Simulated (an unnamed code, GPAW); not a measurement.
# 2H-MoSSe monolayer in an electric field, part 2 of 2

Aim: the dipole that a field along the normal induces in 2H-MoSSe monolayer.

GPAW 26.7.0 and the unnamed code; unnamed-code plane waves; layer without images along its normal, relaxation of atoms and in-plane cell (the session's first sound run).

So far. Step 2 (Relaxing the atoms): The relaxation lowered the energy of the cell by 0.106 eV.

## (3) The slab's potential

The work function is the vacuum plateau of the electrostatic potential less the Fermi level; a dipole layer lets the two faces have plateaus of their own.

This step: GPAW, PAW setups; slab in vacuum (GPAW 26.7.0).

The cell differs from the one that the last finished run ended in (c 30.586 → 21.232 Å).

Input file run.py:

```python
import json
import numpy as np
from ase import Atoms
from gpaw import GPAW, PW

slab = Atoms(
    ['Se', 'Mo', 'S'],
    positions=[
        [-0.00000, 1.87714, 9.00000],
        [0.00000, -0.00000, 10.70387],
        [-0.00000, 1.87714, 12.23206]],
    cell=[[3.25131, 0.0, 0.0], [-1.62565, 2.81571, 0.0], [0.0, 0.0, 21.2321]],
    pbc=[True, True, False])

slab.calc = GPAW(mode=PW(400), xc='PBE', kpts={'size': (12, 12, 1), 'gamma': True},
                 occupations={'name': 'fermi-dirac', 'width': 0.05}, nbands='160%',
                 convergence={'density': 1e-05}, maxiter=200,
                 poissonsolver={'dipolelayer': 'xy'},
                 symmetry={'tolerance': 1e-3}, txt='slab.txt')
result = {}
energy = slab.get_potential_energy()
fermi = slab.calc.get_fermi_level()
v = slab.calc.get_electrostatic_potential().mean((0, 1)) - fermi
n = slab.calc.get_pseudo_density().mean((0, 1))
L = slab.cell[2, 2]
z = np.arange(len(v)) * L / len(v)
low, high = slab.positions[:, 2].min(), slab.positions[:, 2].max()
below, above = np.interp([low - 6.8, high + 6.8], z, v)
slopes = [np.interp(x, z, np.gradient(v, z)) for x in (low - 6.8, high + 6.8)]
eps = np.array([[slab.calc.get_eigenvalues(k, s) for k in range(len(slab.calc.get_ibz_k_points()))]
                for s in range(slab.calc.get_number_of_spins())]) - fermi
top, bottom = eps[eps < 0].max(), eps[eps > 0].min()
dipole = slab.get_dipole_moment()[2]
print(f'energy {energy:.4f} eV, Fermi level {fermi:.4f} eV, dipole {dipole:.5f} e A')
print(f'potential 6.8 A off the faces, from the Fermi level: lower {below:.4f} eV, upper {above:.4f} eV')
print(f'slope of the potential there: lower {slopes[0]:.5f}, upper {slopes[1]:.5f} eV/A')
print(f'nearest levels on the mesh: {top:.4f} and {bottom:.4f} eV')
print('magnetic moment', round(slab.get_magnetic_moment(), 3))
result.update(energy=energy, fermi=fermi, dipole=dipole, below=below, above=above, slopes=slopes, edges=[top, bottom],
              z=z.tolist(), v=v.tolist(), n=n.tolist(), positions=slab.positions.tolist(),
              forces=slab.get_forces(apply_constraint=False).tolist(), moments=slab.get_magnetic_moments().tolist())
json.dump(result, open('result.json', 'w'))
```

Launch:

```sh
OMP_NUM_THREADS=1 OPENBLAS_NUM_THREADS=1 python run.py
```

The program printed:

```text
energy -21.1381 eV, Fermi level -0.9395 eV, dipole -0.03813 e A
potential 6.8 A off the faces, from the Fermi level: lower 4.4843 eV, upper 5.2402 eV
slope of the potential there: lower -0.00002, upper 0.00004 eV/A
nearest levels on the mesh: -0.7926 and 0.7454 eV
magnetic moment 0.0
```

This step gave:

```
dipole along the normal                    : -0.03813 e·Å
levels nearest the Fermi level on the mesh : -0.7926, 0.7454 eV from the Fermi level
upper work function                        : 5.240 eV
lower work function                        : 4.484 eV
upper ionisation energy                    : 6.033 eV
```

The electrostatic potential energy of an electron (without an applied field's), less the Fermi level, planar mean by z:

| z (Å) | electrostatic potential energy of an electron (without an applied field's), less the Fermi level, planar mean (eV) |
| --- | --- |
| 0 | 4.86 |
| 1 | 4.48 |
| 2 | 4.48 |
| 3 | 4.48 |
| 4 | 4.48 |
| 5 | 4.48 |
| 6 | 4.48 |
| 7 | 4.34 |
| 8 | 1.67 |
| 9 | -21.8 |
| 10 | -6.94 |
| 11 | -16.9 |
| 12 | -14.3 |
| 13 | 0.909 |
| 14 | 5.05 |
| 15 | 5.23 |
| 16 | 5.24 |
| 17 | 5.24 |
| 18 | 5.24 |
| 19 | 5.24 |
| 20 | 5.24 |
| 21 | 5.10 |

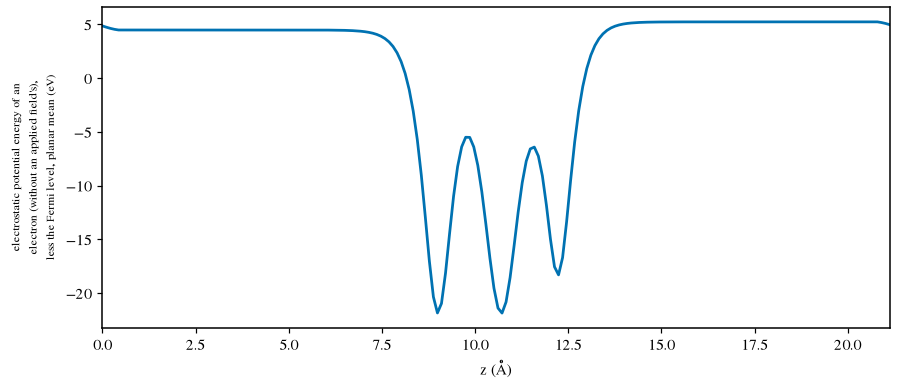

Electrostatic potential energy of an electron (without an applied field's), less the Fermi level, planar mean, plotted against z.

The pseudo valence density, planar mean by z:

```
z (Å)  pseudo valence density, planar mean (e/Å³)
    5                                      1.8e-5
    6                                      3.7e-4
    7                                     0.00720
    8                                       0.134
    9                                       0.259
   10                                       0.471
   11                                        1.05
   12                                       0.463
   13                                       0.210
   14                                      0.0108
   15                                      4.6e-4
   16                                      2.3e-5
```

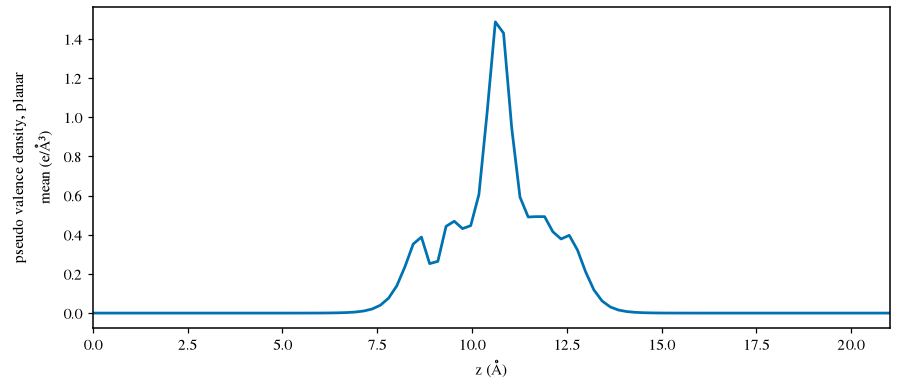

Pseudo valence density, planar mean against z.

The layer is gapped, so the Fermi level lies somewhere inside the gap, set by smearing and numerics, and these work functions are no property of the material; the band edges below the vacuum level are. The potential is flat to 3.6e-5 eV/Å where it is read, so the vacuum is wide enough. The geometry is the other program's minimum; here the largest force on a free atom is 0.0057 eV/Å.

## (4) In a field

A uniform field along the normal polarises the slab; the atoms stay fixed, so this is the electronic response alone.

Changes to run.py since step 3:

```diff
@@ -4,2 +4,3 @@
 from gpaw import GPAW, PW
+from gpaw.external import ConstantElectricField
 
@@ -18,2 +19,3 @@
                  poissonsolver={'dipolelayer': 'xy'},
+                 external=ConstantElectricField(-0.2, [0, 0, 1]),
                  symmetry={'tolerance': 1e-3}, txt='slab.txt')
```

The program printed:

```text
energy -21.1512 eV, Fermi level -0.9340 eV, dipole -0.09220 e A
potential 6.8 A off the faces, from the Fermi level: lower 3.9423 eV, upper 5.7646 eV
slope of the potential there: lower -0.00002, upper 0.00003 eV/A
nearest levels on the mesh: -0.7994 and 0.7499 eV
magnetic moment 0.0
```

Numbers from this step:

| Quantity | Value |
| --- | --- |
| dipole along the normal | -0.09220 e·Å |
| levels nearest the Fermi level on the mesh | -0.7994, 0.7499 eV from the Fermi level |
| potential below the slab, the applied field's own ramp left out | 3.942 eV from the Fermi level |
| potential above the slab, the applied field's own ramp left out | 5.765 eV from the Fermi level |

Electrostatic potential energy of an electron (without an applied field's), less the Fermi level, planar mean against z:

| z (Å) | electrostatic potential energy of an electron (without an applied field's), less the Fermi level, planar mean (eV) |
| --- | --- |
| 0 | 4.85 |
| 1 | 3.94 |
| 2 | 3.94 |
| 3 | 3.94 |
| 4 | 3.94 |
| 5 | 3.94 |
| 6 | 3.94 |
| 7 | 3.81 |
| 8 | 1.20 |
| 9 | -22.1 |
| 10 | -7.05 |
| 11 | -16.8 |
| 12 | -14.0 |
| 13 | 1.35 |
| 14 | 5.56 |
| 15 | 5.75 |
| 16 | 5.76 |
| 17 | 5.76 |
| 18 | 5.76 |
| 19 | 5.76 |
| 20 | 5.76 |
| 21 | 5.44 |

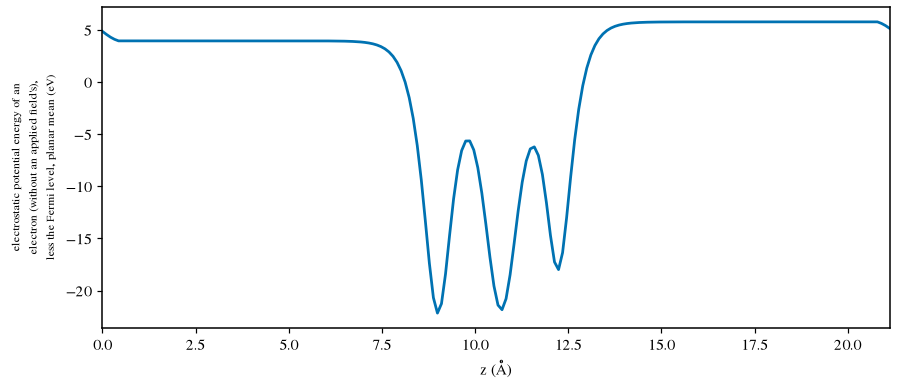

Electrostatic potential energy of an electron (without an applied field's), less the Fermi level, planar mean, plotted against z.

The dipole is now -0.0922 e Å, against -0.038 in the run without a field.

## (5) Field on

Changes to run.py since step 4:

```diff
@@ -19,3 +19,3 @@
                  poissonsolver={'dipolelayer': 'xy'},
-                 external=ConstantElectricField(-0.2, [0, 0, 1]),
+                 external=ConstantElectricField(-0.1, [0, 0, 1]),
                  symmetry={'tolerance': 1e-3}, txt='slab.txt')
```

The program printed:

```text
energy -21.1433 eV, Fermi level -0.9365 eV, dipole -0.06522 e A
potential 6.8 A off the faces, from the Fermi level: lower 4.2129 eV, upper 5.5019 eV
slope of the potential there: lower -0.00002, upper 0.00003 eV/A
nearest levels on the mesh: -0.7978 and 0.7479 eV
magnetic moment 0.0
```

Numbers from this step:

- dipole along the normal: -0.06522 e·Å
- levels nearest the Fermi level on the mesh: -0.7978, 0.7479 eV from the Fermi level
- potential below the slab, the applied field's own ramp left out: 4.213 eV from the Fermi level
- potential above the slab, the applied field's own ramp left out: 5.502 eV from the Fermi level

Table of electrostatic potential energy of an electron (without an applied field's), less the Fermi level, planar mean by z:

| z (Å) | electrostatic potential energy of an electron (without an applied field's), less the Fermi level, planar mean (eV) |
| --- | --- |
| 0 | 4.86 |
| 1 | 4.21 |
| 2 | 4.21 |
| 3 | 4.21 |
| 4 | 4.21 |
| 5 | 4.21 |
| 6 | 4.21 |
| 7 | 4.08 |
| 8 | 1.44 |
| 9 | -21.9 |
| 10 | -6.99 |
| 11 | -16.9 |
| 12 | -14.1 |
| 13 | 1.13 |
| 14 | 5.30 |
| 15 | 5.49 |
| 16 | 5.50 |
| 17 | 5.50 |
| 18 | 5.50 |
| 19 | 5.50 |
| 20 | 5.50 |
| 21 | 5.27 |

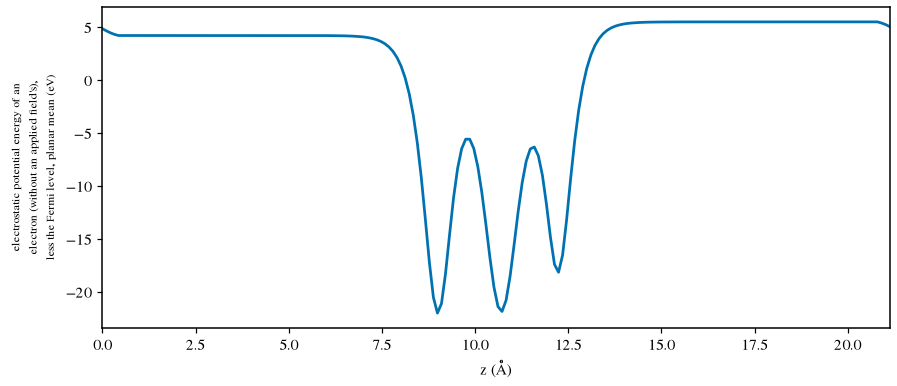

Electrostatic potential energy of an electron (without an applied field's), less the Fermi level, planar mean, plotted against z.

The dipole is now -0.0652 e Å, against -0.038 in the run without a field.

## (6) Field on

Changes to run.py since step 5:

```diff
@@ -19,3 +19,3 @@
                  poissonsolver={'dipolelayer': 'xy'},
-                 external=ConstantElectricField(-0.1, [0, 0, 1]),
+                 external=ConstantElectricField(-0.05, [0, 0, 1]),
                  symmetry={'tolerance': 1e-3}, txt='slab.txt')
```

The program printed:

```text
energy -21.1404 eV, Fermi level -0.9376 eV, dipole -0.05174 e A
potential 6.8 A off the faces, from the Fermi level: lower 4.3481 eV, upper 5.3707 eV
slope of the potential there: lower -0.00002, upper 0.00003 eV/A
nearest levels on the mesh: -0.7956 and 0.7462 eV
magnetic moment 0.0
```

Table of electrostatic potential energy of an electron (without an applied field's), less the Fermi level, planar mean by z:

| z (Å) | electrostatic potential energy of an electron (without an applied field's), less the Fermi level, planar mean (eV) |
| --- | --- |
| 0 | 4.86 |
| 1 | 4.35 |
| 2 | 4.35 |
| 3 | 4.35 |
| 4 | 4.35 |
| 5 | 4.35 |
| 6 | 4.34 |
| 7 | 4.21 |
| 8 | 1.55 |
| 9 | -21.9 |
| 10 | -6.96 |
| 11 | -16.9 |
| 12 | -14.2 |
| 13 | 1.02 |
| 14 | 5.18 |
| 15 | 5.36 |
| 16 | 5.37 |
| 17 | 5.37 |
| 18 | 5.37 |
| 19 | 5.37 |
| 20 | 5.37 |
| 21 | 5.19 |

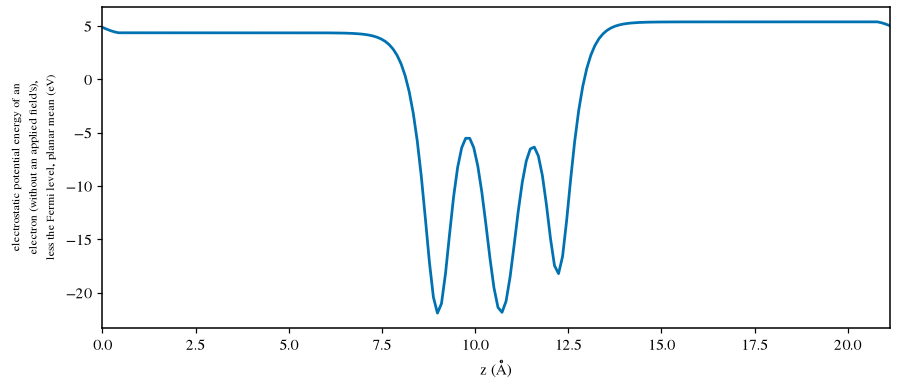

Electrostatic potential energy of an electron (without an applied field's), less the Fermi level, planar mean, plotted against z.

## (7) In a field

Changes to run.py since step 6:

```diff
@@ -19,3 +19,3 @@
                  poissonsolver={'dipolelayer': 'xy'},
-                 external=ConstantElectricField(-0.05, [0, 0, 1]),
+                 external=ConstantElectricField(0.05, [0, 0, 1]),
                  symmetry={'tolerance': 1e-3}, txt='slab.txt')
```

The program printed:

```text
energy -21.1365 eV, Fermi level -0.9410 eV, dipole -0.02476 e A
potential 6.8 A off the faces, from the Fermi level: lower 4.6201 eV, upper 5.1094 eV
slope of the potential there: lower -0.00002, upper 0.00003 eV/A
nearest levels on the mesh: -0.7902 and 0.7439 eV
magnetic moment 0.0
```

## (8) In a field

Changes to run.py since step 7:

```diff
@@ -19,3 +19,3 @@
                  poissonsolver={'dipolelayer': 'xy'},
-                 external=ConstantElectricField(0.05, [0, 0, 1]),
+                 external=ConstantElectricField(0.1, [0, 0, 1]),
                  symmetry={'tolerance': 1e-3}, txt='slab.txt')
```

The program printed:

```text
energy -21.1356 eV, Fermi level -0.9433 eV, dipole -0.01126 e A
potential 6.8 A off the faces, from the Fermi level: lower 4.7569 eV, upper 4.9794 eV
slope of the potential there: lower -0.00002, upper 0.00003 eV/A
nearest levels on the mesh: -0.7874 and 0.7429 eV
magnetic moment 0.0
```

The dipole is now -0.0113 e Å, against -0.038 in the run without a field.

## (9) In a field

Changes to run.py since step 8:

```diff
@@ -19,3 +19,3 @@
                  poissonsolver={'dipolelayer': 'xy'},
-                 external=ConstantElectricField(0.1, [0, 0, 1]),
+                 external=ConstantElectricField(0.2, [0, 0, 1]),
                  symmetry={'tolerance': 1e-3}, txt='slab.txt')
```

The program printed:

```text
energy -21.1359 eV, Fermi level -0.9480 eV, dipole 0.01574 e A
potential 6.8 A off the faces, from the Fermi level: lower 5.0311 eV, upper 4.7199 eV
slope of the potential there: lower -0.00002, upper 0.00003 eV/A
nearest levels on the mesh: -0.7820 and 0.7404 eV
magnetic moment 0.0
```

The dipole is now 0.0157 e Å, against -0.038 in the run without a field.

## (10) In a field

Changes to run.py since step 9:

```diff
@@ -19,3 +19,3 @@
                  poissonsolver={'dipolelayer': 'xy'},
-                 external=ConstantElectricField(0.2, [0, 0, 1]),
+                 external=ConstantElectricField(0.3, [0, 0, 1]),
                  symmetry={'tolerance': 1e-3}, txt='slab.txt')
```

The program printed:

```text
energy -21.1388 eV, Fermi level -0.9535 eV, dipole 0.04277 e A
potential 6.8 A off the faces, from the Fermi level: lower 5.3067 eV, upper 4.4612 eV
slope of the potential there: lower -0.00002, upper 0.00003 eV/A
nearest levels on the mesh: -0.7767 and 0.7378 eV
magnetic moment 0.0
```

The dipole is now 0.0428 e Å, against -0.038 in the run without a field.

## (11) The series

The members are put on one axis.

This step: induced dipole against applied field (GPAW 26.7.0).

Table of dipole along the normal by field:

```csv
field (V/Å),dipole along the normal (e·Å)
-0.200,-0.0922
-0.100,-0.0652
-0.050,-0.0517
0.000,-0.0381
0.050,-0.0248
0.100,-0.0113
0.200,0.0157
0.300,0.0428
```

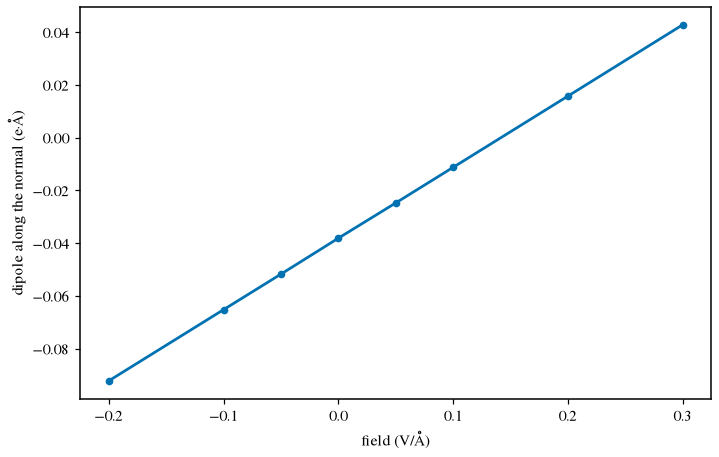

Dipole along the normal against field.

## (12) A changed run

One more run, with changed settings.

This step: GPAW, PAW setups; slab in vacuum (GPAW 26.7.0).

Changes to run.py since step 10:

```diff
@@ -4,3 +4,2 @@
 from gpaw import GPAW, PW
-from gpaw.external import ConstantElectricField
 
@@ -15,7 +14,6 @@
 
-slab.calc = GPAW(mode=PW(400), xc='PBE', kpts={'size': (12, 12, 1), 'gamma': True},
+slab.calc = GPAW(mode=PW(400), xc='PBE', kpts={'size': (1, 1, 1), 'gamma': True},
                  occupations={'name': 'fermi-dirac', 'width': 0.05}, nbands='160%',
-                 convergence={'density': 1e-05}, maxiter=200,
+                 convergence={'density': 1e-05}, maxiter=100,
                  poissonsolver={'dipolelayer': 'xy'},
-                 external=ConstantElectricField(0.3, [0, 0, 1]),
                  symmetry={'tolerance': 1e-3}, txt='slab.txt')
```

The program printed:

```text
energy -12.8913 eV, Fermi level -0.7956 eV, dipole -0.05584 e A
potential 6.8 A off the faces, from the Fermi level: lower 4.6818 eV, upper 5.7880 eV
slope of the potential there: lower -0.00002, upper 0.00004 eV/A
nearest levels on the mesh: -1.0978 and 1.1283 eV
magnetic moment 0.0
```

The run finished. A setting was moved off its sound value on purpose, so it serves as a test and not as the result.

The fault put into the input: one k-point (kpts = [1, 1]).

The two runs compared:

| quantity | this run | sound run | difference |
| --- | --- | --- | --- |
| dipole along the normal (e·Å) | -0.055845 | -0.038126 | -0.0177 |
| upper work function (eV) | 5.7880 | 5.2402 | 0.548 |
| lower work function (eV) | 4.6818 | 4.4843 | 0.198 |
| upper ionisation energy (eV) | 6.8858 | 6.0328 | 0.853 |

The two runs differ clearly in the dipole along the normal: -0.0558 e·Å against -0.0381 e·Å.

## (13) What came out

| Item | Value |
| --- | --- |
| work function, upper and lower face (Fermi level placed in the gap by the smearing) | 5.240 and 4.484 eV |
| ionisation energy from the upper face (highest filled level on the mesh) | 6.03 eV |
| electron affinity from the upper face (lowest empty Kohn-Sham level on the mesh) | 4.49 eV |
| dipole along the normal | -0.0381 e Å |
| induced dipole per field | 0.270 e Å per V/Å |
| out-of-plane polarisability per area, α/(ε0 A) | 5.34 Å |

**Reading.** The field induces 0.270 e Å per V/Å, a polarisable thickness α/(ε0 A) of 5.34 Å beside 3.23 Å between the outermost nuclei. A perfect conductor would give the distance between its two image planes; a dielectric of thickness t gives t(1 - 1/ε). The two faces differ by 0.76 eV, the step that the slab's dipole makes (e p/(ε0 A) gives 0.75 eV), so the dipole layer is needed. The levels nearest the Fermi level on the mesh lie 1.54 eV apart, so the slab is gapped there: the smearing puts the Fermi level inside the gap, and from either face the ionisation energy is the work function plus 0.79 eV. Both are Kohn-Sham levels on the mesh, and semilocal gaps are too small, so the affinity tends to come out too large and the ionisation energy too small. The induced dipole is linear in the field over this range. The layer's cell and atoms come from the relaxation; spin-orbit coupling and temperature are left out.

[Logs are printed without paths, hosts, clocks, repeated set-up lines and the standing remarks that a program may print on its own settings, such as how far it seeks lower states.]

[Hosts, paths, dates, database ids (printed as entryN), source tags and the programs' standing remarks are cut or masked in the printed files.]
